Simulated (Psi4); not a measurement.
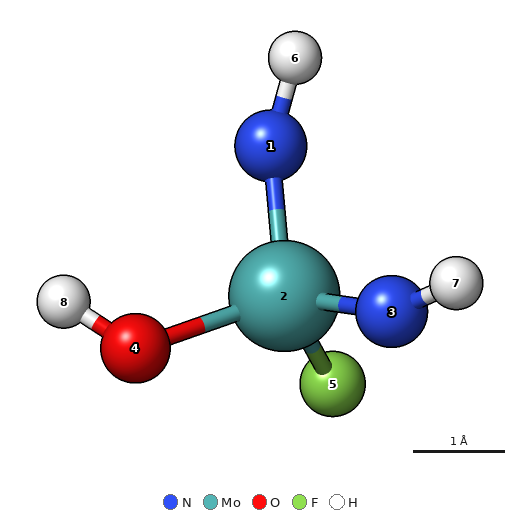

Figure 1. The input geometry (ball-and-stick view, seen at a tilt; atoms are numbered from 1 in the order of the input). Sticks mark near contacts. Bond lengths as drawn: F–Mo 1.86 Å, H–N 1.01 Å, H–O 0.96 Å, Mo–N 1.72 Å and Mo–O 1.88 Å.

**Single-point calculation, with input and output: MoN2H3OF**

- system: MoN2H3OF, SMILES [NH]=[Mo](=[NH])([OH])[F]
- method: B3LYP/def2-TZVPP, RKS, core potentials def2 (Psi4 1.11)

The geometry comes from this level: PBE0-D4/def2-TZVP.

**Input file (calc.py)**
```python
import psi4

psi4.set_memory('1600 MB')
psi4.set_num_threads(1)
psi4.core.set_output_file('psi4.out', False)

molecule = psi4.geometry("""
0 1
N     -1.054100     0.892300     0.551600
Mo     0.084700     0.044300    -0.421200
N      1.636200     0.099300     0.314000
O     -0.432400    -1.764900    -0.507000
F      0.171900     0.867200    -2.091200
H     -1.299500     1.446600     1.361000
H      2.317300     0.365700     1.011000
H     -1.332100    -2.007500    -0.273900
symmetry c1
""")

psi4.set_options(dict(basis='def2-TZVPP', scf_type='df', diis_max_vecs=4))

E, wfn = psi4.energy('b3lyp', molecule=molecule, return_wfn=True)
print(f'b3lyp energy: {E:.10f} Eh')
```

Run as:
```bash
python calc.py
```

**Output**
```
=> Loading Basis Set <=

    Name: DEF2-TZVPP
    Role: ORBITAL
    Keyword: BASIS

    !!!  WARNING: ECP capability is in beta. Please check occupations closely.  !!!

         ---------------------------------------------------------
                                   SCF
                              RKS Reference
                        1 Threads,   1525 MiB Core
         ---------------------------------------------------------

  ==> Geometry <==

    Molecular point group: c1
    Full point group: C1

    Geometry (in Angstrom), charge = 0, multiplicity = 1:

       Center              X                  Y                   Z               Mass
    ------------   -----------------  -----------------  -----------------  -----------------
         N           -1.130210340325     0.854039865344     1.008147402066    14.003074004430
         MO           0.008589659675     0.006039865344     0.035347402066    97.905404820000
         N            1.560089659675     0.061039865344     0.770547402066    14.003074004430
         O           -0.508510340325    -1.803160134656    -0.050452597934    15.994914619570
         F            0.095789659675     0.828939865344    -1.634652597934    18.998403162730
         H           -1.375610340325     1.408339865344     1.817547402066     1.007825032230
         H            2.241189659675     0.327439865344     1.467547402066     1.007825032230
         H           -1.408210340325    -2.045760134656     0.182647402066     1.007825032230

  Running in c1 symmetry.

  Rotational constants: A =      0.12433  B =      0.10976  C =      0.10364 [cm^-1]
  Rotational constants: A =   3727.20145  B =   3290.40932  C =   3107.13709 [MHz]
  Nuclear repulsion =  223.204016371451928

  Charge       = 0
  Multiplicity = 1
  Electrons    = 48
  Nalpha       = 24
  Nbeta        = 24

  ==> Algorithm <==

  SCF Algorithm Type is DF.
  DIIS enabled.
  MOM disabled.
  Fractional occupation disabled.
  Guess Type is SAD.
  Energy threshold   = 1.00e-06
  Density threshold  = 1.00e-06
  Integral threshold = 1.00e-12

  ==> Primary Basis <==

  Basis Set: DEF2-TZVPP
    Blend: DEF2-TZVPP
    Number of shells: 78
    Number of basis functions: 222
    Number of Cartesian functions: 260
    Spherical Harmonics?: true
    Max angular momentum: 4

  Core potential: DEF2-TZVPP
    Number of shells: 4
    Number of ECP primitives: 14
    Number of ECP core electrons: 28
    Max angular momentum: 3

  ==> DFT Potential <==

   => LibXC <=

    Version 7.1.2

   => Composite Functional: B3LYP <=

    B3LYP Hyb-GGA Exchange-Correlation Functional

    Deriv               =              1
    GGA                 =           TRUE
    Meta                =          FALSE

    Exchange Hybrid     =           TRUE
    MP2 Hybrid          =          FALSE

   => Exchange Functionals <=

    0.0800   Slater exchange
    0.7200         Becke 88

   => Exact (HF) Exchange <=

    0.2000               HF

   => Correlation Functionals <=

    0.1900   Vosko, Wilk & Nusair (VWN5_RPA)
    0.8100   Lee, Yang & Parr

   => LibXC Density Thresholds  <==

    XC_HYB_GGA_XC_B3LYP:  1.00E-15

   => Molecular Quadrature <=

    Radial Scheme          =       TREUTLER
    Pruning Scheme         =           NONE
    Nuclear Scheme         =       TREUTLER

    Blocking Scheme        =         OCTREE
    BS radius alpha        =              1
    Pruning alpha          =              1
    Radial Points          =             75
    Spherical Points       =            302
    Total Points           =         174425
    Total Blocks           =           1362
    Max Points             =            256
    Max Functions          =            211
    Weights Tolerance      =       1.00E-15

   => Loading Basis Set <=

    Name: (DEF2-TZVPP AUX)
    Role: JKFIT
    Keyword: DF_BASIS_SCF

  ==> Integral Setup <==

  DFHelper Memory: AOs need 0.232 GiB; user supplied 0.366 GiB.
  SCF_SUBTYPE=INCORE selected. In-core MEM_DF algorithm will be used.
  Using in-core AOs.

  ==> MemDFJK: Density-Fitted J/K Matrices <==

    J tasked:                   Yes
    K tasked:                   Yes
    wK tasked:                   No
    Memory [MiB]:               374
    Algorithm:                 Core
    Schwarz Cutoff:           1E-12
    Mask sparsity (%):       5.3608
    Fitting Condition:        1E-10

   => Auxiliary Basis Set <=

  Basis Set: (DEF2-TZVPP AUX)
    Blend: DEF2-UNIVERSAL-JKFIT
    Number of shells: 167
    Number of basis functions: 617
    Number of Cartesian functions: 816
    Spherical Harmonics?: true
    Max angular momentum: 6

  Cached 100.0% of DFT collocation blocks in 0.752 [GiB].

  Minimum eigenvalue in the overlap matrix is 5.2854629305E-04.
  Reciprocal condition number of the overlap matrix is 8.7545211503E-05.
    Using symmetric orthogonalization.

  ==> Pre-Iterations <==

  SCF Guess: Superposition of Atomic Densities via on-the-fly atomic UHF (no occupation information).

   -------------------------
    Irrep   Nso     Nmo
   -------------------------
     A        222     222
   -------------------------
    Total     222     222
   -------------------------

  ==> Iterations <==

                           Total Energy        Delta E     RMS |[F,P]|

   @DF-RKS iter SAD:  -353.77133958174943   -3.53771e+02   0.00000e+00
   @DF-RKS iter   1:  -353.38741524743574    3.83924e-01   8.72607e-03 DIIS/ADIIS
   @DF-RKS iter   2:  -342.78758082904920    1.05998e+01   2.23950e-02 DIIS/ADIIS
   @DF-RKS iter   3:  -354.55131747042429   -1.17637e+01   4.16234e-03 DIIS/ADIIS
   @DF-RKS iter   4:  -354.62018775123670   -6.88703e-02   3.60101e-03 DIIS/ADIIS
   @DF-RKS iter   5:  -354.84434859739292   -2.24161e-01   1.02963e-03 DIIS/ADIIS
   @DF-RKS iter   6:  -354.83374916691508    1.05994e-02   1.23917e-03 DIIS/ADIIS
   @DF-RKS iter   7:  -354.86121031393213   -2.74611e-02   5.29271e-04 DIIS/ADIIS
   @DF-RKS iter   8:  -354.86610215947672   -4.89185e-03   2.00724e-04 DIIS/ADIIS
   @DF-RKS iter   9:  -354.86650574756050   -4.03588e-04   1.24772e-04 DIIS/ADIIS
   @DF-RKS iter  10:  -354.86659715068828   -9.14031e-05   1.02255e-04 DIIS/ADIIS
   @DF-RKS iter  11:  -354.86678450730949   -1.87357e-04   3.91856e-05 DIIS
   @DF-RKS iter  12:  -354.86677102267322    1.34846e-05   4.58085e-05 DIIS
   @DF-RKS iter  13:  -354.86680665344483   -3.56308e-05   2.44152e-05 DIIS
   @DF-RKS iter  14:  -354.86680834822073   -1.69478e-06   2.08234e-05 DIIS
   @DF-RKS iter  15:  -354.86681613222606   -7.78401e-06   6.30868e-06 DIIS
   @DF-RKS iter  16:  -354.86681552954462    6.02681e-07   8.15048e-06 DIIS
   @DF-RKS iter  17:  -354.86681644365069   -9.14106e-07   4.88819e-06 DIIS
   @DF-RKS iter  18:  -354.86681685169896   -4.08048e-07   2.64199e-06 DIIS
   @DF-RKS iter  19:  -354.86681694068915   -8.89902e-08   1.32747e-06 DIIS
   @DF-RKS iter  20:  -354.86681681414137    1.26548e-07   2.84210e-06 DIIS
   @DF-RKS iter  21:  -354.86681696975535   -1.55614e-07   5.04188e-07 DIIS
  Energy and wave function converged.

  ==> Post-Iterations <==

   Electrons on quadrature grid:
      Ntotal   =   48.0000419341 ; deviation = 4.193e-05

    Orbital Energies [Eh]
    ---------------------

    Doubly Occupied:

       1A    -24.659630     2A    -19.150789     3A    -14.330632
       4A    -14.325068     5A     -2.669389     6A     -1.677452
       7A     -1.672267     8A     -1.668428     9A     -1.139381
      10A     -0.996130    11A     -0.802133    12A     -0.794247
      13A     -0.522584    14A     -0.492846    15A     -0.483423
      16A     -0.459668    17A     -0.434291    18A     -0.427944
      19A     -0.389513    20A     -0.367955    21A     -0.328967
      22A     -0.324551    23A     -0.298296    24A     -0.289971

    Virtual:

      25A     -0.069370    26A     -0.058280    27A     -0.037701
      28A     -0.023890    29A     -0.010177    30A      0.001611
      31A      0.024721    32A      0.036573    33A      0.044350
      34A      0.095756    35A      0.118668    36A      0.138659
      37A      0.192227    38A      0.262415    39A      0.271483
      40A      0.281939    41A      0.290542    42A      0.302746
      43A      0.306844    44A      0.338129    45A      0.345689
      46A      0.385757    47A      0.403584    48A      0.409527
      49A      0.424237    50A      0.447657    51A      0.476685
      52A      0.482058    53A      0.498321    54A      0.516262
      55A      0.534472    56A      0.551115    57A      0.590223
      58A      0.598543    59A      0.623355    60A      0.681419
      61A      0.689016    62A      0.721711    63A      0.757895
      64A      0.788037    65A      0.814593    66A      0.833796
      67A      0.839093    68A      0.879821    69A      0.885352
      70A      0.906602    71A      0.960875    72A      0.975967
      73A      0.981572    74A      1.013989    75A      1.041603
      76A      1.063110    77A      1.086164    78A      1.109633
      79A      1.149779    80A      1.169534    81A      1.186557
      82A      1.199865    83A      1.226982    84A      1.240685
      85A      1.271949    86A      1.324984    87A      1.346538
      88A      1.369902    89A      1.410970    90A      1.484449
      91A      1.528299    92A      1.604676    93A      1.608925
      94A      1.634286    95A      1.717945    96A      1.727026
      97A      1.744366    98A      1.763903    99A      1.803204
     100A      1.837523   101A      1.898730   102A      1.923063
     103A      1.952773   104A      2.010382   105A      2.028065
     106A      2.095095   107A      2.125031   108A      2.196749
     109A      2.217211   110A      2.255222   111A      2.264537
     112A      2.278683   113A      2.312801   114A      2.340512
     115A      2.408051   116A      2.426462   117A      2.469928
     118A      2.491380   119A      2.524850   120A      2.537884
     121A      2.630466   122A      2.642963   123A      2.681585
     124A      2.721569   125A      2.749915   126A      2.791698
     127A      2.818150   128A      2.829758   129A      2.859003
     130A      2.892963   131A      2.929691   132A      2.990422
     133A      3.011149   134A      3.040794   135A      3.075935
     136A      3.095400   137A      3.201447   138A      3.228085
     139A      3.239078   140A      3.287217   141A      3.302418
     142A      3.323350   143A      3.330541   144A      3.373445
     145A      3.416724   146A      3.425778   147A      3.573948
     148A      3.625491   149A      3.660165   150A      3.712054
     151A      3.735589   152A      3.841065   153A      3.891636
     154A      3.908379   155A      3.930011   156A      3.945624
     157A      3.955791   158A      3.989109   159A      3.993958
     160A      4.000963   161A      4.013628   162A      4.028291
     163A      4.056717   164A      4.080917   165A      4.196086
     166A      4.235467   167A      4.334319   168A      4.461387
     169A      4.468524   170A      4.490235   171A      4.539230
     172A      4.577466   173A      4.584623   174A      4.610619
     175A      4.665082   176A      4.692017   177A      4.748983
     178A      4.780817   179A      4.846583   180A      4.862997
     181A      4.885331   182A      4.936168   183A      5.053889
     184A      5.227431   185A      5.270411   186A      5.303872
     187A      5.504410   188A      5.605372   189A      5.715286
     190A      5.746735   191A      5.781148   192A      5.814450
     193A      5.969281   194A      6.063983   195A      6.383230
     196A      6.476860   197A      6.518224   198A      6.543622
     199A      6.622328   200A      6.637183   201A      6.856511
     202A      6.878434   203A      6.879306   204A      6.890038
     205A      6.924145   206A      6.981589   207A      7.007122
     208A      7.031954   209A      7.044144   210A      7.205780
     211A      7.351865   212A      8.308829   213A      8.316478
     214A      8.580308   215A      8.605355   216A      8.955672
     217A     25.127975   218A     32.318810   219A     32.611965
     220A     43.750801   221A     57.006971   222A     84.424318

    Final Occupation by Irrep:
              A
    DOCC [    24 ]
    NA   [    24 ]
    NB   [    24 ]

  @DF-RKS Final Energy:  -354.86681696975535

   => Energetics <=

    Nuclear Repulsion Energy =            223.2040163714519281
    One-Electron Energy =                -954.4425080994560631
    Two-Electron Energy =                 410.2958967466018407
    DFT Exchange-Correlation Energy =     -33.9242219883529827
    Empirical Dispersion Energy =           0.0000000000000000
    VV10 Nonlocal Energy =                  0.0000000000000000
    Total Energy =                       -354.8668169697553481

Computation Completed

Properties will be evaluated at   0.000000,   0.000000,   0.000000 [a0]

Properties computed using the SCF density matrix

 Multipole Moments:

 ------------------------------------------------------------------------------------
     Multipole            Electronic (a.u.)      Nuclear  (a.u.)        Total (a.u.)
 ------------------------------------------------------------------------------------

 L = 1.  Multiply by 2.5417464519 to convert [e a0] to [Debye]
 Dipole X            :          0.8038465           -1.1701115           -0.3662650
 Dipole Y            :          1.5199651           -1.4828425            0.0371226
 Dipole Z            :         -1.3343669            2.4528178            1.1184510
 Magnitude           :                                                    1.1774807

 ------------------------------------------------------------------------------------

	total time  =         17 seconds =       0.28 minutes
```

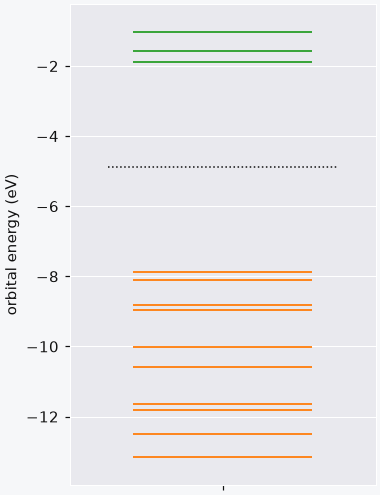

Figure 2. Orbital energies near the frontier; the dotted line parts filled from empty levels, and levels within 0.02 eV of each other stand side by side. Highest filled −7.89 eV, lowest empty −1.89 eV, 6.00 eV apart.

**Results in brief**

- outcome: converged
- total energy: −354.866817 hartree
- basis functions: 222
- HOMO: −7.89 eV
- LUMO: −1.89 eV
- dipole moment: 2.99 D
- hardware: 1 thread of Intel Xeon (Granite Rapids), 16 GiB of memory available, shared host
- wall time: 18 s
- peak memory: 1.2 GiB
